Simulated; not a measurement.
## Nudged elastic band, with input and output: C$_{2}$H$_{10}$OSi$_{3}$ (part 2 of 2)

The same run, continued: C$_{2}$H$_{10}$OSi$_{3}$; RKS r2SCAN-D4/6-31G. It belongs to a series of runs on one base structure; here: band between the two ends.

Geometry of the input (Å):
```
C  -1.9679  -1.1091  0.6731
Si -0.1122  -0.9241  1.0963
C  1.1791  -1.6485  -0.2030
O  1.9983  -0.4396  -0.5248
Si 1.1568  0.9201  0.2958
Si 0.1655  2.4412  -1.2191
H  -2.5801  -0.5062  1.3538
H  -2.2819  -2.1557  0.7685
H  -2.1637  -0.7789  -0.3528
H  0.1488  -1.3678  2.5156
H  1.8467  -2.4262  0.1843
H  0.7020  -2.0196  -1.1201
H  2.1072  1.6487  1.2177
H  1.1794  3.0957  -2.1162
H  -0.8457  1.7296  -2.0770
H  -0.5549  3.5175  -0.4480
```

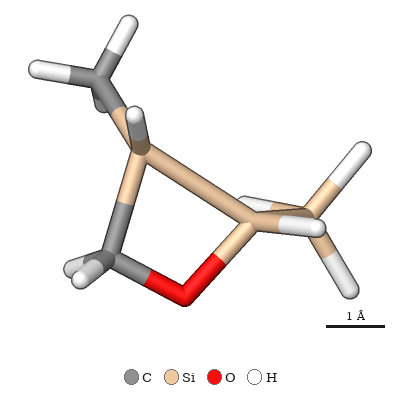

The input geometry (stick view, seen at a tilt).

```
Total energy: -27905.26661667 eV, -1025.4996332935 hartree
Atom 0 at    -1.835910    -1.004550     0.406922 Å, force     0.013716    -0.003505     0.008155 eV/Å
Atom 1 at    -0.091453    -0.764699     1.160277 Å, force    -0.015396     0.008759    -0.007901 eV/Å
Atom 2 at     1.258220    -1.686863     0.080392 Å, force    -0.002908     0.015048    -0.044589 eV/Å
Atom 3 at     1.793891    -0.573021    -0.788594 Å, force    -0.036532     0.017512     0.022135 eV/Å
Atom 4 at     1.183948     1.083455     0.349984 Å, force    -0.009184    -0.026204    -0.010652 eV/Å
Atom 5 at    -0.076760     2.608462    -0.967822 Å, force     0.007146    -0.006414     0.002147 eV/Å
Atom 6 at    -2.561308    -0.309275     0.844087 Å, force     0.008878     0.001511     0.010243 eV/Å
Atom 7 at    -2.190280    -2.028405     0.581182 Å, force    -0.003874     0.001029    -0.003618 eV/Å
Atom 8 at    -1.796691    -0.827622    -0.674118 Å, force    -0.000929     0.001921     0.009097 eV/Å
Atom 9 at    -0.084499    -1.099704     2.631843 Å, force     0.001325    -0.007039     0.000934 eV/Å
Atom 10 at     2.075349    -2.128296     0.663489 Å, force     0.001143    -0.000441    -0.011318 eV/Å
Atom 11 at     0.867028    -2.440630    -0.610246 Å, force    -0.006382    -0.029688     0.008501 eV/Å
Atom 12 at     2.554011     0.259162     0.042893 Å, force     0.040711     0.030355     0.033853 eV/Å
Atom 13 at     0.770584     3.377097    -1.941907 Å, force     0.005072    -0.005525     0.000063 eV/Å
Atom 14 at    -1.185239     1.921561    -1.723917 Å, force     0.003930    -0.000005    -0.002336 eV/Å
Atom 15 at    -0.703690     3.590731    -0.010364 Å, force    -0.006718     0.002686    -0.014714 eV/Å
Dipole moment:    -0.360999    -0.214069     0.242058 e Å
this run last wrote the band of iteration 11 to [file]
```

The last band as extended XYZ (Å, eV, eV/Å):
```
16
Properties=species:S:1:pos:R:3:forces:R:3 image=0 energy=-27907.55112
C    -1.9679   -1.1091    0.6731   -0.0034  -0.0016  -0.0003
Si   -0.1122   -0.9241    1.0963    0.0033  -0.0030   0.0030
C     1.1791   -1.6485   -0.2030   -0.0050   0.0045  -0.0040
O     1.9983   -0.4396   -0.5248    0.0009  -0.0087  -0.0037
Si    1.1568    0.9201    0.2958   -0.0119   0.0043   0.0112
Si    0.1655    2.4412   -1.2191    0.0005   0.0031  -0.0079
H    -2.5801   -0.5062    1.3538    0.0046  -0.0007  -0.0019
H    -2.2819   -2.1557    0.7685    0.0005   0.0025  -0.0001
H    -2.1637   -0.7789   -0.3528   -0.0008  -0.0010  -0.0004
H     0.1488   -1.3678    2.5156    0.0003   0.0004   0.0006
H     1.8467   -2.4262    0.1843    0.0008   0.0021   0.0008
H     0.7020   -2.0196   -1.1201    0.0028   0.0008   0.0012
H     2.1072    1.6487    1.2177    0.0025   0.0011  -0.0019
H     1.1794    3.0957   -2.1162   -0.0046   0.0004   0.0014
H    -0.8457    1.7296   -2.0770    0.0045   0.0038   0.0036
H    -0.5549    3.5175   -0.4480    0.0051  -0.0082  -0.0016
16
Properties=species:S:1:pos:R:3:forces:R:3 image=1 energy=-27907.54751
C    -1.9421   -1.1036    0.6115    0.0001  -0.0033  -0.0001
Si   -0.1045   -0.9250    1.1102   -0.0031   0.0020   0.0051
C     1.1964   -1.7005   -0.1483   -0.0007   0.0020  -0.0015
O     1.8647   -0.4781   -0.6922    0.0061   0.0012   0.0040
Si    1.1462    0.8909    0.2255    0.0019  -0.0143  -0.0050
Si    0.1298    2.4943   -1.1806    0.0050   0.0120   0.0054
H    -2.5724   -0.4344    1.2082   -0.0012  -0.0017   0.0047
H    -2.2887   -2.1319    0.7692   -0.0013  -0.0029   0.0016
H    -2.0731   -0.8500   -0.4462   -0.0041   0.0009   0.0006
H     0.0957   -1.3204    2.5537   -0.0003  -0.0008  -0.0003
H     1.9527   -2.3371    0.3267   -0.0022  -0.0030  -0.0011
H     0.7418   -2.2553   -0.9785    0.0011   0.0057  -0.0070
H     2.1761    1.5557    1.1129   -0.0069   0.0087  -0.0053
H     1.1113    3.1534   -2.1090    0.0031  -0.0028  -0.0010
H    -0.9594    1.8599   -2.0007    0.0044  -0.0082   0.0043
H    -0.4972    3.5593   -0.3183   -0.0021   0.0046  -0.0045
16
Properties=species:S:1:pos:R:3:forces:R:3 image=2 energy=-27907.53405
C    -1.9022   -1.0719    0.5427    0.0022  -0.0024   0.0029
Si   -0.0914   -0.9156    1.1375   -0.0013  -0.0008   0.0027
C     1.2050   -1.7465   -0.0877   -0.0066  -0.0070  -0.0056
O     1.7171   -0.5481   -0.8244    0.0067   0.0195   0.0107
Si    1.1507    0.8522    0.1551    0.0055  -0.0158  -0.0027
Si    0.0838    2.5182   -1.1326    0.0094   0.0104  -0.0016
H    -2.5472   -0.3452    1.0493   -0.0055  -0.0046   0.0105
H    -2.2941   -2.0769    0.7383   -0.0037  -0.0036   0.0052
H    -1.9493   -0.8830   -0.5358   -0.0125  -0.0003   0.0023
H     0.0376   -1.2664    2.6008    0.0034  -0.0052  -0.0045
H     2.0381   -2.2394    0.4295    0.0008  -0.0097  -0.0015
H     0.7773   -2.4467   -0.8148    0.0031   0.0150  -0.0095
H     2.2791    1.4582    0.9630   -0.0129   0.0131   0.0042
H     1.0124    3.2179   -2.0854    0.0021  -0.0061  -0.0025
H    -1.0595    1.9278   -1.9101    0.0062  -0.0055   0.0012
H    -0.4801    3.5427   -0.1813    0.0031   0.0031  -0.0118
16
Properties=species:S:1:pos:R:3:forces:R:3 image=3 energy=-27907.50196
C    -1.8527   -1.0282    0.4786   -0.0010   0.0032   0.0067
Si   -0.0767   -0.8843    1.1750   -0.0015  -0.0158  -0.0093
C     1.1966   -1.7827   -0.0233   -0.0068  -0.0097  -0.0096
O     1.5530   -0.6368   -0.9223    0.0113   0.0133   0.0083
Si    1.1697    0.8113    0.0814   -0.0021  -0.0009  -0.0017
Si    0.0437    2.5284   -1.0827    0.0064  -0.0052  -0.0094
H    -2.5247   -0.2842    0.9206    0.0022  -0.0015   0.0143
H    -2.2673   -2.0255    0.6673   -0.0071   0.0001   0.0109
H    -1.8188   -0.8650   -0.6052   -0.0132  -0.0043   0.0126
H    -0.0235   -1.1825    2.6545    0.0132  -0.0143  -0.0035
H     2.0959   -2.1447    0.4927   -0.0007  -0.0169  -0.0128
H     0.7886   -2.5905   -0.6401   -0.0023   0.0105  -0.0151
H     2.4157    1.3291    0.7667   -0.0263   0.0539   0.0398
H     0.9015    3.3066   -2.0401    0.0125  -0.0151  -0.0059
H    -1.1225    1.9426   -1.8278   -0.0008   0.0052  -0.0135
H    -0.5012    3.4840   -0.0513    0.0161  -0.0024  -0.0118
16
Properties=species:S:1:pos:R:3:forces:R:3 image=4 energy=-27907.34176
C    -1.8278   -0.9930    0.4355    0.0100   0.0191   0.0180
Si   -0.0764   -0.8319    1.1944    0.0034  -0.0588   0.0106
C     1.1852   -1.7699    0.0232   -0.0435  -0.0732  -0.0649
O     1.4391   -0.6759   -0.9660   -0.1894  -0.0818  -0.0980
Si    1.2151    0.7997    0.0535    0.0102  -0.1071  -0.1764
Si    0.0171    2.5599   -1.0106    0.0703  -0.0534  -0.0239
H    -2.5438   -0.2815    0.8603    0.0217   0.0167   0.0194
H    -2.2074   -2.0085    0.6049   -0.0226   0.0074   0.0124
H    -1.7653   -0.8262   -0.6464    0.0211   0.0064   0.0252
H    -0.0837   -1.0971    2.6805    0.0178  -0.0242   0.0216
H     2.1084   -2.0585    0.5492    0.0288   0.0330  -0.1228
H     0.8039   -2.6268   -0.5354   -0.0579  -0.1410   0.0407
H     2.6308    1.0101    0.5196   -0.0509   0.5415   0.3390
H     0.8011    3.3769   -1.9960    0.0358   0.0029  -0.0224
H    -1.1308    1.9014   -1.7278    0.0332   0.0011  -0.0100
H    -0.5883    3.4988    0.0053    0.1120  -0.0886   0.0314
16
Properties=species:S:1:pos:R:3:forces:R:3 image=5 energy=-27906.34996
C    -1.8352   -0.9853    0.4267    0.0260   0.0326   0.0194
Si   -0.0814   -0.8064    1.1808    0.0238  -0.2244   0.0633
C     1.2180   -1.7210    0.0435   -0.1484  -0.1078  -0.1855
O     1.5739   -0.6249   -0.8917   -0.9578  -0.1897  -0.4243
Si    1.2146    0.8942    0.1673    0.1074  -0.8425  -0.7826
Si   -0.0291    2.6005   -0.9743    0.1948  -0.0170   0.0134
H    -2.5573   -0.2882    0.8631   -0.0029   0.0338   0.0206
H    -2.1942   -2.0088    0.6027    0.0133   0.0431   0.0039
H    -1.7945   -0.8191   -0.6562    0.0390   0.0123   0.0303
H    -0.0830   -1.0913    2.6588   -0.0411  -0.0133   0.1081
H     2.0808   -2.0997    0.6202    0.0528   0.1551  -0.1693
H     0.8271   -2.5263   -0.5789   -0.1151  -0.3571   0.1300
H     2.6760    0.5908    0.2665    0.5367   1.5588   1.0994
H     0.7809    3.3768   -1.9685    0.0317   0.0416  -0.0433
H    -1.1578    1.9125   -1.7066    0.1338  -0.0391   0.0813
H    -0.6616    3.5737   -0.0093    0.1060  -0.0864   0.0352
16
Properties=species:S:1:pos:R:3:forces:R:3 image=6 energy=-27905.26660
C    -1.8359   -1.0046    0.4069    0.0137  -0.0035   0.0082
Si   -0.0915   -0.7647    1.1603   -0.0154   0.0088  -0.0079
C     1.2582   -1.6869    0.0804   -0.0029   0.0150  -0.0446
O     1.7939   -0.5730   -0.7886   -0.0365   0.0175   0.0221
Si    1.1839    1.0835    0.3500   -0.0092  -0.0262  -0.0107
Si   -0.0768    2.6085   -0.9678    0.0071  -0.0064   0.0021
H    -2.5613   -0.3093    0.8441    0.0089   0.0015   0.0102
H    -2.1903   -2.0284    0.5812   -0.0039   0.0010  -0.0036
H    -1.7967   -0.8276   -0.6741   -0.0009   0.0019   0.0091
H    -0.0845   -1.0997    2.6318    0.0013  -0.0070   0.0009
H     2.0753   -2.1283    0.6635    0.0011  -0.0004  -0.0113
H     0.8670   -2.4406   -0.6102   -0.0064  -0.0297   0.0085
H     2.5540    0.2592    0.0429    0.0407   0.0304   0.0339
H     0.7706    3.3771   -1.9419    0.0051  -0.0055   0.0001
H    -1.1852    1.9216   -1.7239    0.0039   0.0000  -0.0023
H    -0.7037    3.5907   -0.0104   -0.0067   0.0027  -0.0147
16
Properties=species:S:1:pos:R:3:forces:R:3 image=7 energy=-27906.20481
C    -1.8532   -1.0299    0.3942   -0.0328  -0.0143  -0.0129
Si   -0.1330   -0.6974    1.1560   -0.0631   0.1036   0.0056
C     1.2640   -1.6170    0.1158   -0.0059   0.0891   0.0629
O     1.8757   -0.4178   -0.6281    0.1267   0.2216   0.2149
Si    1.1758    1.2471    0.5518   -0.0273   0.2372   0.2795
Si   -0.1331    2.5705   -0.9569   -0.0638  -0.0531   0.0092
H    -2.5856   -0.3384    0.8269   -0.0337  -0.0301  -0.0073
H    -2.1970   -2.0558    0.5672   -0.0173  -0.0309  -0.0025
H    -1.8097   -0.8406   -0.6846   -0.0322  -0.0128  -0.0026
H    -0.0933   -1.1317    2.6043   -0.0117  -0.0461  -0.0356
H     2.0559   -2.1006    0.6977   -0.0377   0.0266   0.0438
H     0.9110   -2.3109   -0.6538    0.0486   0.1873  -0.0618
H     2.7524   -0.1752   -0.2429    0.3064  -0.6391  -0.4153
H     0.7432    3.3446   -1.9134   -0.0239  -0.0609   0.0231
H    -1.2414    1.9351   -1.7578   -0.0707   0.0113  -0.0495
H    -0.7546    3.5953   -0.0324   -0.0616   0.0107  -0.0513
16
Properties=species:S:1:pos:R:3:forces:R:3 image=8 energy=-27906.55640
C    -1.8649   -0.9983    0.3694   -0.0139  -0.0042   0.0046
Si   -0.1662   -0.6368    1.1806   -0.0381   0.0237  -0.0223
C     1.2581   -1.5142    0.1454    0.0097   0.0258   0.0164
O     1.8815   -0.2708   -0.4538   -0.0020   0.0428   0.0292
Si    1.2419    1.3207    0.7622    0.0566   0.0116   0.0513
Si   -0.1117    2.4870   -0.8901   -0.0102  -0.0466   0.0141
H    -2.6444   -0.3658    0.8094   -0.0032  -0.0027   0.0015
H    -2.1519   -2.0474    0.5144   -0.0032   0.0019  -0.0121
H    -1.8230   -0.7831   -0.7041    0.0025   0.0134   0.0028
H    -0.1554   -1.2188    2.5766   -0.0020  -0.0113   0.0026
H     2.0036   -2.0184    0.7712   -0.0055   0.0105   0.0007
H     0.9474   -2.1607   -0.6808   -0.0045   0.0226  -0.0097
H     2.8320   -0.3483   -0.6656    0.0135  -0.0313  -0.0755
H     0.7392    3.2385   -1.8879    0.0188  -0.0249   0.0090
H    -1.1550    1.7469   -1.6987    0.0023  -0.0312  -0.0033
H    -0.8538    3.5471   -0.1041   -0.0209   0.0000  -0.0093
16
Properties=species:S:1:pos:R:3:forces:R:3 image=9 energy=-27906.58336
C    -1.8812   -0.9247    0.4115    0.0013  -0.0007  -0.0011
Si   -0.1625   -0.6187    1.2062    0.0031  -0.0025  -0.0070
C     1.2407   -1.4510    0.1024   -0.0015  -0.0171  -0.0011
O     1.9178   -0.1891   -0.3672    0.0057   0.0423  -0.0042
Si    1.2604    1.3563    0.8764   -0.0032   0.0075   0.0301
Si   -0.0855    2.3778   -0.8803   -0.0001  -0.0164  -0.0208
H    -2.6590   -0.3731    0.9522    0.0038  -0.0019   0.0027
H    -2.1377   -1.9915    0.4377   -0.0003   0.0043  -0.0022
H    -1.8838   -0.5817   -0.6288   -0.0038   0.0014   0.0044
H    -0.1365   -1.2919    2.5615    0.0034   0.0015  -0.0001
H     1.9579   -2.0461    0.6795   -0.0029   0.0040  -0.0038
H     0.9037   -2.0003   -0.7826   -0.0004   0.0063   0.0020
H     2.8369   -0.2798   -0.6844   -0.0141  -0.0201  -0.0003
H     0.7680    3.2079   -1.8122    0.0003  -0.0031   0.0005
H    -0.8836    1.4486   -1.7712    0.0028   0.0033  -0.0047
H    -1.0785    3.3347   -0.2564    0.0060  -0.0086   0.0054
16
Properties=species:S:1:pos:R:3:forces:R:3 image=10 energy=-27906.58728
C    -1.9093   -0.8790    0.4737    0.0025  -0.0038   0.0035
Si   -0.1610   -0.6068    1.2142    0.0015   0.0013  -0.0036
C     1.2144   -1.3904    0.0399    0.0039   0.0041   0.0028
O     1.9980   -0.1355   -0.2263    0.0171  -0.0151  -0.0049
Si    1.2424    1.3976    0.9527   -0.0031   0.0013   0.0044
Si   -0.0559    2.2838   -0.9176   -0.0114   0.0048  -0.0129
H    -2.6674   -0.4042    1.1075    0.0023  -0.0016  -0.0018
H    -2.1430   -1.9494    0.4083   -0.0010   0.0046  -0.0013
H    -1.9762   -0.4377   -0.5264   -0.0003  -0.0007   0.0016
H    -0.0938   -1.3366    2.5392   -0.0001  -0.0014  -0.0019
H     1.8689   -2.1208    0.5292   -0.0061   0.0064  -0.0073
H     0.8517   -1.7738   -0.9198    0.0022   0.0017   0.0065
H     2.9039   -0.2339   -0.5739   -0.0213   0.0042   0.0059
H     0.7602    3.2256   -1.7745   -0.0063  -0.0059   0.0050
H    -0.6219    1.2508   -1.8738    0.0054   0.0086   0.0080
H    -1.2339    3.0876   -0.4081    0.0146  -0.0086  -0.0038
```

Results in brief:

| quantity | value |
| --- | --- |
| outcome | converged |
| highest image above the start | 2.284 eV |
| highest image above the end | 1.321 eV |
| wall time | 18 min (CPU time 35 min) |
| peak memory | 0.19 GiB |

Whether the highest image is a saddle point, and of what order, was not checked.

Hardware used: 2 threads of Arm Neoverse N1. The host was shared, and the program was a development build.
